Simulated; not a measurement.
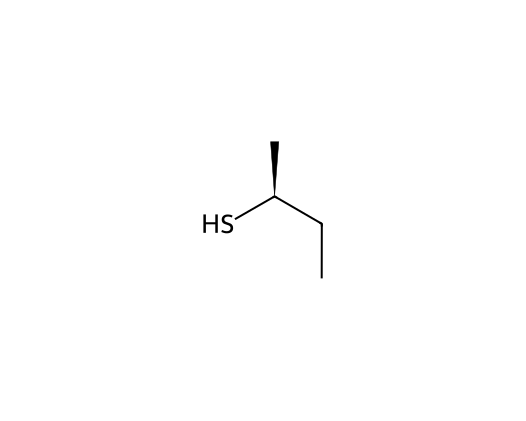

Skeletal drawing of a molecule.

**Write the SMILES.**

CC[C@H](C)S

**Give the formula, hydrogens included.**

C4H10S.

**An optimisation with PBE0-D4/def2-TZVP gave a structure of which point group?**

C1.

More results for the same structure follow; atom numbers are the same in all pictures, views and colours differ. Computed geometry: PBE0-D4/def2-TZVP optimisation.

Shape

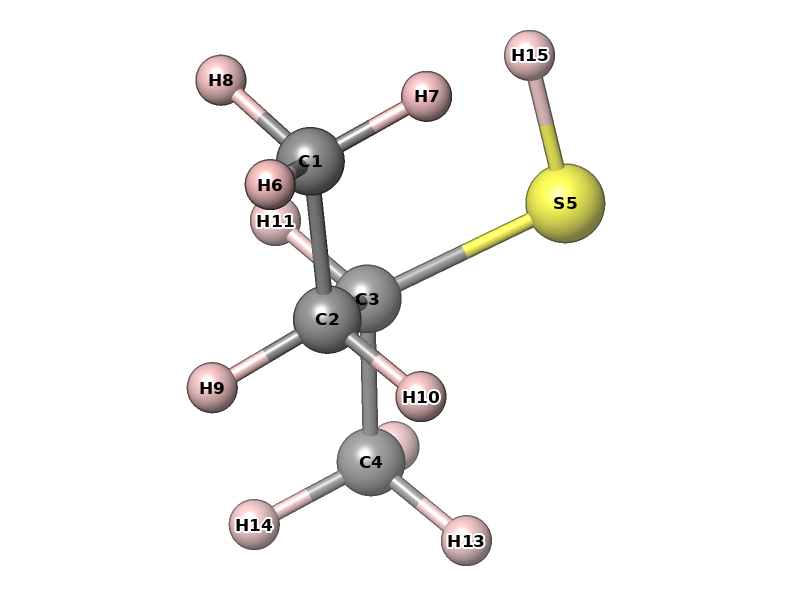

C3 lies behind C2. The molecule seen a little off the C2–C3 bond, C2 in front. Atoms fade into the background with distance from the viewer.

**What is the torsion angle C1–C2–C3–S5? The sign is positive where the front bond must turn clockwise to cover the back bond.**

64°, synclinal (gauche). The bonds about C2–C3 are staggered.

Thermal motion

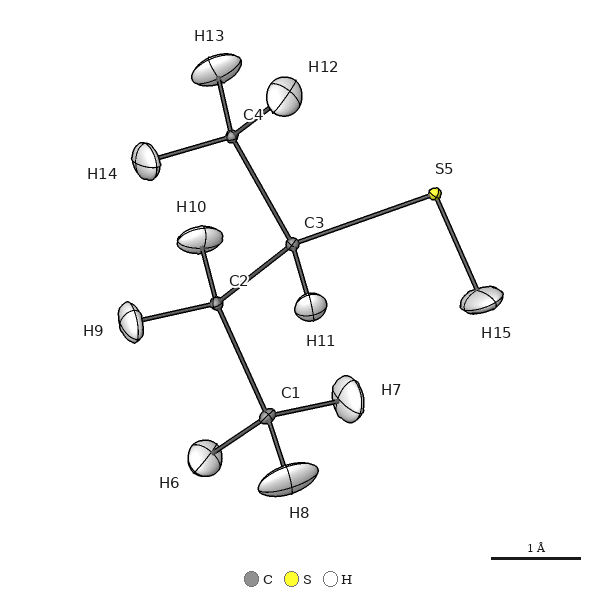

Displacement ellipsoids at the 50 % level, from the internal vibrations of the free molecule (harmonic, no overall translation or rotation; no half-axis is drawn under 0.075 Å). Vibrations computed with RKS PBE0-D4/def2-TZVP. Temperature: 100 K.

List U_eq and the three principal root-mean-square amplitudes for each kind of atom.

| atom | U_eq (Å²) | rms amplitudes (Å) |
| --- | --- | --- |
| C1 | 0.0026 | 0.033, 0.044, 0.069 |
| C2 | 0.0022 | 0.035, 0.042, 0.061 |
| C3 | 0.0017 | 0.038, 0.041, 0.045 |
| C4 | 0.0019 | 0.041, 0.043, 0.047 |
| S5 | 0.00077 | 0.017, 0.026, 0.037 |
| H6 | 0.0198 | 0.087, 0.132, 0.186 |
| H7 | 0.0259 | 0.085, 0.157, 0.214 |
| H8 | 0.0272 | 0.080, 0.146, 0.232 |
| H9 | 0.0179 | 0.083, 0.120, 0.180 |
| H10 | 0.0182 | 0.084, 0.124, 0.180 |
| H11 | 0.0127 | 0.083, 0.120, 0.130 |
| H12 | 0.0202 | 0.081, 0.135, 0.189 |
| H13 | 0.0214 | 0.082, 0.139, 0.195 |
| H14 | 0.0202 | 0.083, 0.137, 0.186 |
| H15 | 0.0360 | 0.082, 0.148, 0.282 |

Levels of theory compared

Program: an electronic-structure code.

At this fixed geometry, give HOMO energy (eV), HOMO–LUMO gap (eV) at these levels: HSE06 (plane-wave form)-D4/def2-TZVPP; PBE-D4/def2-TZVPP; PBE0-D4/def2-QZVPP; PBE0-D4/def2-SVP; SPW92 (LDA)/def2-TZVPP; ωB97M-V/def2-SVP.

| level | HOMO energy (eV) | HOMO–LUMO gap (eV) |
| --- | --- | --- |
| HSE06 (plane-wave form)-D4/def2-TZVPP | −6.32 | 6.55 |
| PBE-D4/def2-TZVPP | −5.49 | 5.17 |
| PBE0-D4/def2-QZVPP | −6.76 | 7.14 |
| PBE0-D4/def2-SVP | −6.57 | 7.65 |
| SPW92 (LDA)/def2-TZVPP | −5.61 | 5.08 |
| ωB97M-V/def2-SVP | −8.81 | 11.75 |

Charges

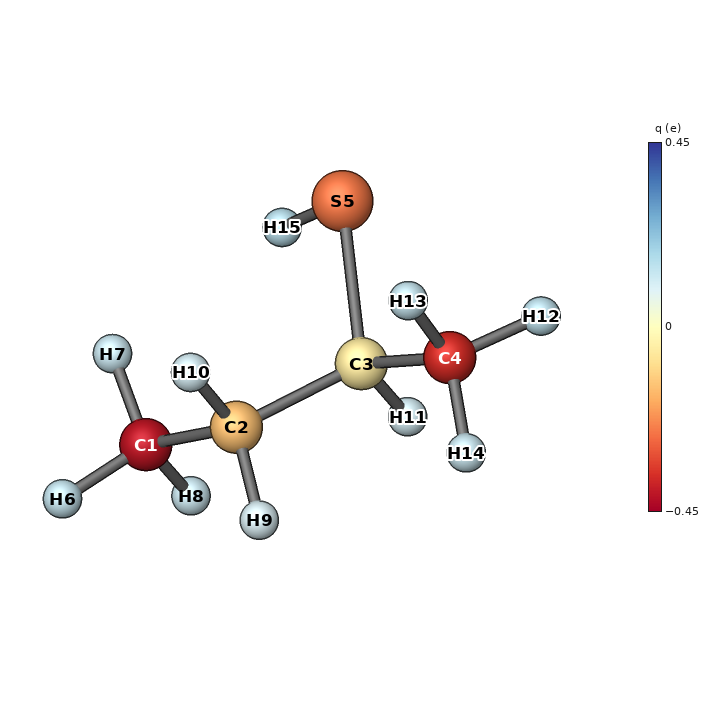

Atoms are coloured by their Mulliken charges. Method: RKS PBE0-D4/def2-TZVP.

List the Mulliken charges.

| atom | value (e) |
| --- | --- |
| C1 | −0.40 |
| C2 | −0.14 |
| C3 | −0.05 |
| C4 | −0.37 |
| S5 | −0.25 |
| H6 | 0.13 |
| H7 | 0.12 |
| H8 | 0.12 |
| H9 | 0.09 |
| H10 | 0.10 |
| H11 | 0.11 |
| H12 | 0.14 |
| H13 | 0.13 |
| H14 | 0.12 |
| H15 | 0.15 |

Mulliken values depend strongly on the basis set and can even reverse the polarity of a bond.

Timing: 8 timed runs behind this (inputs of 15 atoms) took 1.6 s to 4.3 min of wall time each (median 5 s), on 4 threads of Intel Xeon. Among them: PBE0-D4/def2-SVP single point, 1.6 s; PBE-D4/def2-TZVPP single point, 3.8 s; wB97M-V/def2-SVP single point, 4.4 s; PBE0-D4/def2-QZVPP single point, 13 s; PBE0-D4/def2-TZVP relaxation, 29 s; PBE0-D4/def2-TZVP vibrational analysis, 4.3 min. Launch command: `dft run in.yaml --threads 4 --pin off --events-out ev --progress --plain --max-ram 10444MiB`. The times give a sense of scale, and aren't a controlled comparison. The hosts were shared, so the times are rough. The program was a development build.
